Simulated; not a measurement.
Run report: GeBH₅ (charge +1), geometry relaxation

- system: GeBH₅, charge +1, multiplicity 2
- method: HF/6-31G*, UHF

The geometry was optimised with HF/6-31G*. Figures and captions count atoms from 1; the log counts them from 0 in places.

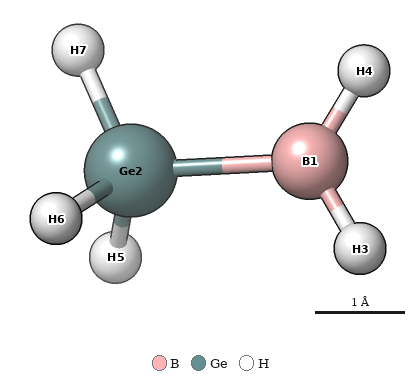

*The input geometry (ball-and-stick view, seen at a tilt; atoms are numbered from 1 in the order of the input). Sticks mark near contacts.*

**The input**
```yaml
crystal:
  periodic: [false, false, false]
  atoms:
    - symbol: B
      position_ang: [0.004883, -1.238657, 0.272101]
    - symbol: Ge
      position_ang: [0.036732, 0.802432, -0.188308]
    - symbol: H
      position_ang: [-1.033348, -1.815662, 0.321111]
    - symbol: H
      position_ang: [0.996048, -1.856412, 0.489993]
    - symbol: H
      position_ang: [-0.598357, 1.041597, -1.574695]
    - symbol: H
      position_ang: [-0.798394, 1.591053, 0.842778]
    - symbol: H
      position_ang: [1.453735, 1.407649, -0.208680]
basis:
  gaussian:
    orbitals: "6-31G*"
total_charge: 1
magnetization:
  spin_polarized: true
  initial_magnetization: 1
hamiltonian:
  xc: hf
relax: {}
```

Command:
```bash
dft run run.yaml --threads 1 --pin off --max-ram 3480MiB --events-out events.jsonl --progress --plain --runs-dir runs
```

**The program's output**
```
The last accepted step is kept in runs//last_step.txt (removed where the run ends without a failure and the disk answers)
Functional definition: HF
  name "HF"
  exchange = exact_x
  correlation = 0
686 factors; integrals over basis functions are off by at most 4.9e-4 eV
mean field evaluation 1: about -57204.3634 eV, gradient 9.2e0 eV
mean field evaluation 2: about -57204.3908 eV, gradient 9.3e0 eV
mean field evaluation 4: about -57205.3769 eV, gradient 1.1e0 eV
mean field evaluation 8: about -57205.3940 eV, gradient 9.8e-2 eV
mean field -57205.39428365 eV, -2102.2594647152 hartree, gradient 1.8e-5 eV, S^2 0.756475; 0 other end points of the search recorded, 0 dependent functions left out
the calculation of the forces begins
reference -57205.39428365 eV, -2102.2594647152 hartree; 21, 20 occupied and 39, 40 virtual orbitals, 686 factors
relax step   1: F+E_penalty+E_count = -57205.39428365 eV  Δ(F+E_penalty+E_count) = +0.000e0 eV  max|allowed force component| = 5.203e0 eV/Å  Δτ_max = 0.0000 Å  (48 SCF iters, accepted)
these checks for a lower state are left out or cut short: starts, cluster_reference, orbital_swaps, neighbouring_geometries, increment
686 factors; integrals over basis functions are off by at most 5.1e-4 eV
mean field evaluation 16: about -57206.4523 eV, gradient 6.8e-4 eV
mean field -57206.45225039 eV, -2102.2983442758 hartree, gradient 9.3e-6 eV, S^2 0.754881; 0 other end points of the search recorded, 0 dependent functions left out
the calculation of the forces begins
reference -57206.45225039 eV, -2102.2983442758 hartree; 21, 20 occupied and 39, 40 virtual orbitals, 686 factors
relax step   2: F+E_penalty+E_count = -57206.45225039 eV  Δ(F+E_penalty+E_count) = -1.058e0 eV  max|allowed force component| = 1.767e0 eV/Å  Δτ_max = 0.1969 Å  (35 SCF iters, accepted)
these checks for a lower state are left out or cut short: starts, cluster_reference, orbital_swaps, neighbouring_geometries, increment
686 factors; integrals over basis functions are off by at most 4.9e-4 eV
mean field -57206.60877832 eV, -2102.3040965710 hartree, gradient 1.2e-5 eV, S^2 0.754321; 0 other end points of the search recorded, 0 dependent functions left out
the calculation of the forces begins
reference -57206.60877832 eV, -2102.3040965710 hartree; 21, 20 occupied and 39, 40 virtual orbitals, 686 factors
relax step   3: F+E_penalty+E_count = -57206.60877832 eV  Δ(F+E_penalty+E_count) = -1.565e-1 eV  max|allowed force component| = 3.564e-1 eV/Å  Δτ_max = 0.1049 Å  (34 SCF iters, accepted)
these checks for a lower state are left out or cut short: starts, cluster_reference, orbital_swaps, neighbouring_geometries, increment
686 factors; integrals over basis functions are off by at most 4.7e-4 eV
mean field evaluation 32: about -57206.6191 eV, gradient 1.2e-5 eV
mean field -57206.61914695 eV, -2102.3044776113 hartree, gradient 1.2e-5 eV, S^2 0.754362; 0 other end points of the search recorded, 0 dependent functions left out
the calculation of the forces begins
reference -57206.61914695 eV, -2102.3044776113 hartree; 21, 20 occupied and 39, 40 virtual orbitals, 686 factors
relax step   4: F+E_penalty+E_count = -57206.61914695 eV  Δ(F+E_penalty+E_count) = -1.037e-2 eV  max|allowed force component| = 3.223e-2 eV/Å  Δτ_max = 0.0284 Å  (36 SCF iters, accepted)
these checks for a lower state are left out or cut short: starts, cluster_reference, orbital_swaps, neighbouring_geometries, increment
686 factors; integrals over basis functions are off by at most 4.7e-4 eV
mean field -57206.61929494 eV, -2102.3044830497 hartree, gradient 7.8e-6 eV, S^2 0.754345; 0 other end points of the search recorded, 0 dependent functions left out
the calculation of the forces begins
reference -57206.61929494 eV, -2102.3044830497 hartree; 21, 20 occupied and 39, 40 virtual orbitals, 686 factors
relax step   5: F+E_penalty+E_count = -57206.61929494 eV  Δ(F+E_penalty+E_count) = -1.480e-4 eV  max|allowed force component| = 2.643e-2 eV/Å  Δτ_max = 0.0087 Å  (30 SCF iters, accepted)
these checks for a lower state are left out or cut short: starts, cluster_reference, orbital_swaps, neighbouring_geometries, increment
686 factors; integrals over basis functions are off by at most 4.7e-4 eV
mean field -57206.61938506 eV, -2102.3044863615 hartree, gradient 1.5e-5 eV, S^2 0.754350; 0 other end points of the search recorded, 0 dependent functions left out
the calculation of the forces begins
reference -57206.61938506 eV, -2102.3044863615 hartree; 21, 20 occupied and 39, 40 virtual orbitals, 686 factors
relax step   6: F+E_penalty+E_count = -57206.61938506 eV  Δ(F+E_penalty+E_count) = -9.012e-5 eV  max|allowed force component| = 2.531e-3 eV/Å  Δτ_max = 0.0073 Å  (29 SCF iters, accepted)
```

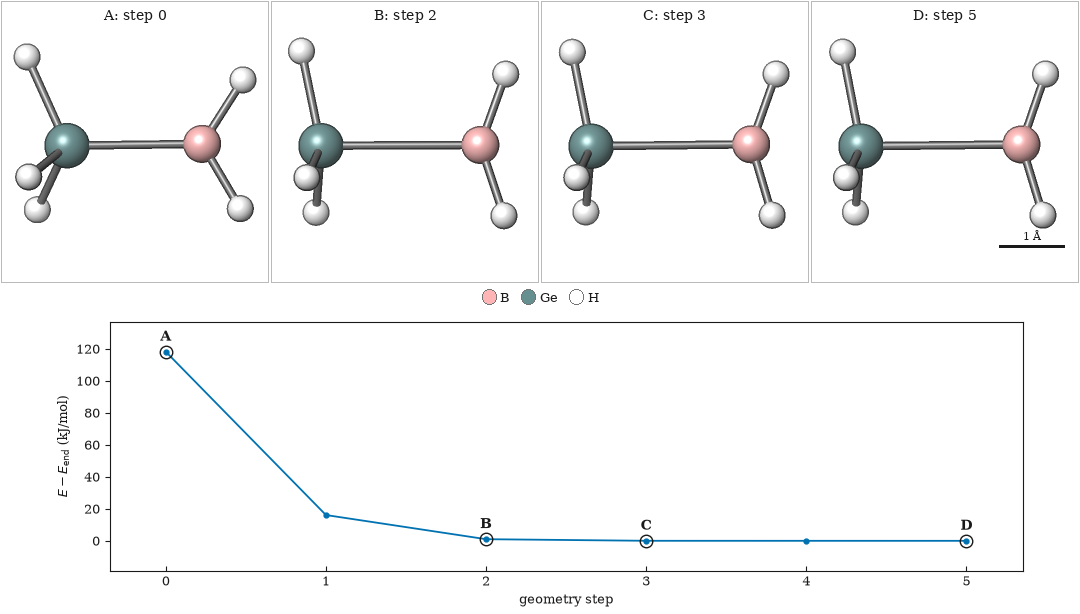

*Frames of the relaxation (ball-and-stick view, seen at a tilt) above the curves, on which the letters mark them (the first geometry is step 0 here and step 1 in the log).*

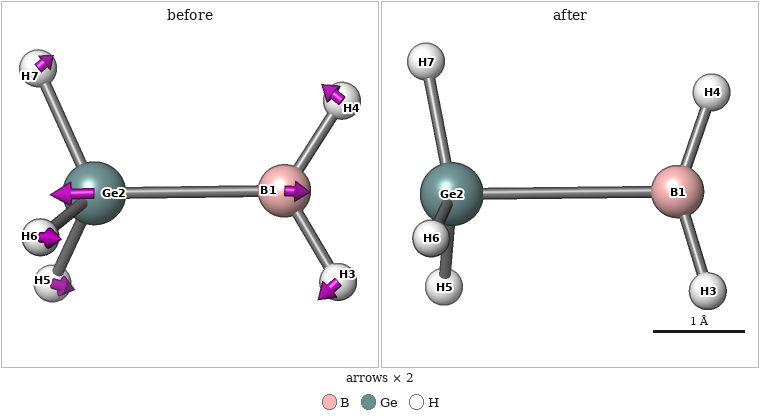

*Before (left) and after (right) the relaxation, at one scale (ball-and-stick view, seen at a tilt). The pink arrows give the displacements, magnified 2 times.*

Over 5 geometry steps the energy falls by 118.2 kJ/mol. Largest force component: 5.2 eV/Å at the start, 0.0025 eV/Å at the end. The largest move after the best rigid fit is that of Ge2, 0.25 Å. Largest moves by element: Ge 0.25 Å, H 0.15 Å, B 0.14 Å. Among the contacts that change: B1–Ge2 2.093 → 2.485 Å, Ge2–H5 1.544 → 1.521 Å, B1–H3 1.189 → 1.172 Å. Among the angles that change: H3–B1–H4 117.9° → 144.9°, B1–Ge2–H5 110.0° → 95.9°, Ge2–B1–H4 122.3° → 108.6°. (Atoms are counted from 1 in the order of the input.)

```
686 factors; integrals over basis functions are off by at most 4.7e-4 eV
mean field -57206.61938506 eV, -2102.3044863615 hartree, gradient 1.5e-5 eV, S^2 0.754350; 1 other end points of the search recorded, 0 dependent functions left out
the calculation of the forces begins
reference -57206.61938506 eV, -2102.3044863615 hartree; 21, 20 occupied and 39, 40 virtual orbitals, 686 factors
Total energy: -57206.61938506 eV, -2102.3044863615 hartree
Atom 0 at    -0.008300    -1.379552     0.302906 Å, force     0.001949    -0.000258    -0.000128 eV/Å
Atom 1 at     0.035805     1.044717    -0.243315 Å, force     0.001269     0.001229    -0.000118 eV/Å
Atom 2 at    -1.134311    -1.703671     0.287898 Å, force     0.000459    -0.000652     0.000363 eV/Å
Atom 3 at     1.091999    -1.745555     0.471932 Å, force    -0.002325     0.000557    -0.000197 eV/Å
Atom 4 at    -0.620745     0.908799    -1.608554 Å, force     0.000665    -0.000397    -0.001739 eV/Å
Atom 5 at    -0.830785     1.485648     0.926260 Å, force     0.000513     0.000413     0.001714 eV/Å
Atom 6 at     1.527636     1.321614    -0.182827 Å, force    -0.002531    -0.000891     0.000105 eV/Å
Dipole moment:    -0.009507    -0.614800     0.138741 e Å
```

**Trajectory as extended XYZ (Å, eV, eV/Å), 6 frames, from step=1 to step=6**
```
7
Properties=species:S:1:pos:R:3:forces:R:3 step=1 energy=-57205.39428
B     0.0049   -1.2387    0.2721   -0.2327  -4.7466   1.0562
Ge    0.0367    0.8024   -0.1883    0.1230   5.2035  -1.1698
H    -1.0333   -1.8157    0.3211   -0.3922   1.1641  -0.2944
H     0.9960   -1.8564    0.4900    0.5033   1.1529  -0.2215
H    -0.5984    1.0416   -1.5747   -0.0400  -0.9768   0.0983
H    -0.7984    1.5911    0.8428   -0.0585  -0.9243   0.3248
H     1.4537    1.4076   -0.2087    0.0972  -0.8729   0.2064
7
Properties=species:S:1:pos:R:3:forces:R:3 step=2 energy=-57206.45225
B    -0.0074   -1.2618    0.2761   -0.0313  -1.7675   0.3999
Ge    0.0413    0.9864   -0.2297   -0.1208   1.1595  -0.2746
H    -1.1278   -1.6788    0.2826    0.4448   0.4701  -0.0725
H     1.0853   -1.7149    0.4649   -0.4599   0.5038  -0.1514
H    -0.6417    0.8606   -1.6390    0.3837   0.0384   0.7662
H    -0.8577    1.4542    0.9708    0.4991  -0.2801  -0.6369
H     1.5694    1.2862   -0.1715   -0.7156  -0.1243  -0.0308
7
Properties=species:S:1:pos:R:3:forces:R:3 step=3 energy=-57206.60878
B    -0.0166   -1.3637    0.2989    0.0563  -0.3564   0.0823
Ge    0.0441    1.0447   -0.2426   -0.0939   0.1248  -0.0364
H    -1.1434   -1.7191    0.2903    0.2310   0.1595  -0.0167
H     1.0893   -1.7478    0.4724   -0.2645   0.1588  -0.0556
H    -0.6218    0.8979   -1.6182    0.1201   0.0332   0.2358
H    -0.8335    1.4800    0.9395    0.1562  -0.0665  -0.2046
H     1.5432    1.3401   -0.1859   -0.2052  -0.0535  -0.0047
7
Properties=species:S:1:pos:R:3:forces:R:3 step=4 energy=-57206.61915
B    -0.0056   -1.3767    0.3014   -0.0181  -0.0251   0.0143
Ge    0.0356    1.0438   -0.2431    0.0175  -0.0022   0.0003
H    -1.1347   -1.6925    0.2855    0.0188   0.0004  -0.0026
H     1.0909   -1.7531    0.4742   -0.0050   0.0110  -0.0070
H    -0.6199    0.9029   -1.6063   -0.0188   0.0004  -0.0322
H    -0.8296    1.4797    0.9271   -0.0233   0.0119   0.0255
H     1.5246    1.3279   -0.1845    0.0288   0.0036   0.0016
7
Properties=species:S:1:pos:R:3:forces:R:3 step=5 energy=-57206.61929
B    -0.0086   -1.3790    0.3055   -0.0004  -0.0067  -0.0264
Ge    0.0371    1.0454   -0.2435   -0.0024  -0.0047   0.0055
H    -1.1351   -1.7012    0.2860    0.0008   0.0039   0.0105
H     1.0903   -1.7500    0.4718    0.0029   0.0055   0.0103
H    -0.6200    0.9058   -1.6080   -0.0013   0.0004  -0.0032
H    -0.8298    1.4823    0.9272   -0.0024   0.0056   0.0023
H     1.5275    1.3287   -0.1846    0.0028  -0.0039   0.0010
7
Properties=species:S:1:pos:R:3:forces:R:3 step=6 energy=-57206.61938
B    -0.0083   -1.3796    0.3029    0.0019  -0.0003  -0.0001
Ge    0.0358    1.0447   -0.2433    0.0013   0.0012  -0.0001
H    -1.1343   -1.7037    0.2879    0.0005  -0.0007   0.0004
H     1.0920   -1.7456    0.4719   -0.0023   0.0006  -0.0002
H    -0.6207    0.9088   -1.6086    0.0007  -0.0004  -0.0017
H    -0.8308    1.4856    0.9263    0.0005   0.0004   0.0017
H     1.5276    1.3216   -0.1828   -0.0025  -0.0009   0.0001
```

**Key numbers**

```json
{"quantity": "outcome", "value": "converged"}
{"quantity": "total energy", "value": "−2102.304486 hartree"}
{"quantity": "basis functions", "value": "60"}
{"quantity": "largest force", "value": "0.003 eV/Å"}
{"quantity": "⟨S²⟩", "value": "0.754"}
{"quantity": "SCF solution under orbital rotations", "value": "stable"}
{"quantity": "hardware", "value": "1 thread of Arm Neoverse V2, 24 GiB of memory available, shared host"}
{"quantity": "wall time", "value": "7.2 s"}
{"quantity": "peak memory", "value": "0.12 GiB"}
```
